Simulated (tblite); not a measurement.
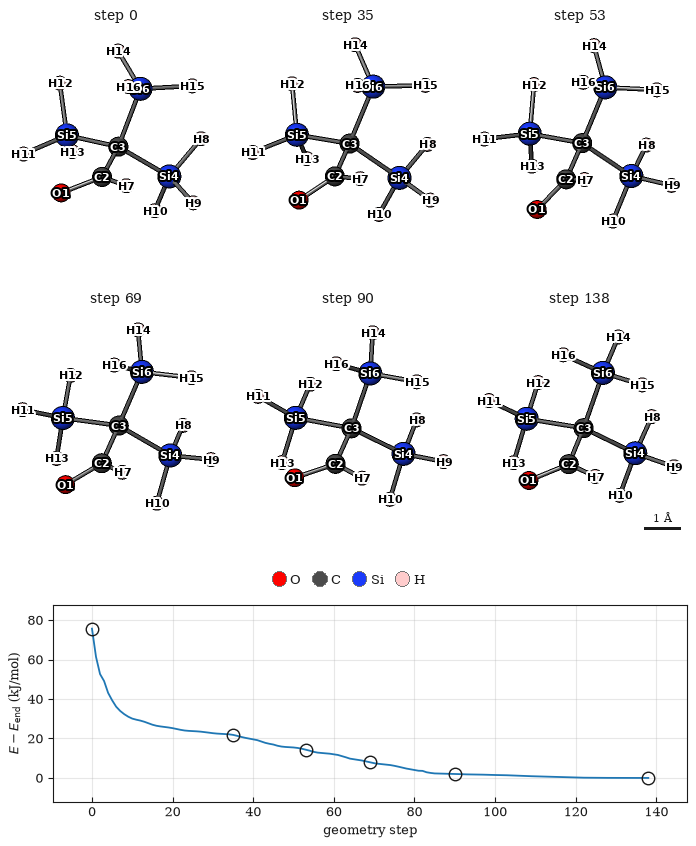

Frames of a relaxation of C$_{2}$H$_{10}$OSi$_{3}$, marked on the history of the run. A ball-and-stick model, seen at a tilt.

Method: GFN2-xTB geometry optimisation, gas phase (tblite 0.8.0). 

### Describe the path.

After 138 geometry steps the energy has fallen by 75.7 kJ/mol. The largest move after the best rigid fit is that of H15, 1.53 Å. By element the largest moves are H 1.53 Å, Si 0.30 Å, O 0.21 Å, C 0.20 Å. Near-neighbour distances that change, for instance: C3–Si5 1.843 → 1.922 Å, O1–Si5 2.721 → 2.643 Å, C3–Si4 1.845 → 1.909 Å, C3–Si6 1.869 → 1.909 Å. Bond angles that change, for instance: C2–C3–Si5 107.5° → 102.1°, C3–Si4–H9 104.2° → 109.5°, C3–Si5–H13 115.2° → 110.1°. Among other motions, groups turn about C3–Si5 by about 55°, C3–Si6 by about 55°, C3–Si4 by about 25°. From step 0 to 35: H8 moves most (0.43 Å), energy −53.9 kJ/mol. From step 35 to 53: H atoms move most (0.51 Å), energy −7.49 kJ/mol. From step 53 to 69: H13 moves most (0.51 Å), energy −6.36 kJ/mol. From step 69 to 90: O1 moves most (0.41 Å), energy −5.94 kJ/mol. From step 90 to 138: H16 moves most (0.42 Å), energy −2.03 kJ/mol.

Timing: the GFN2-xTB geometry optimisation behind this (16 atoms in its input) took 1.1 s of wall time on one thread of Intel Xeon Platinum 8488C, with a peak memory of 0.18 GiB. The host was shared with other jobs, which can slow a run.
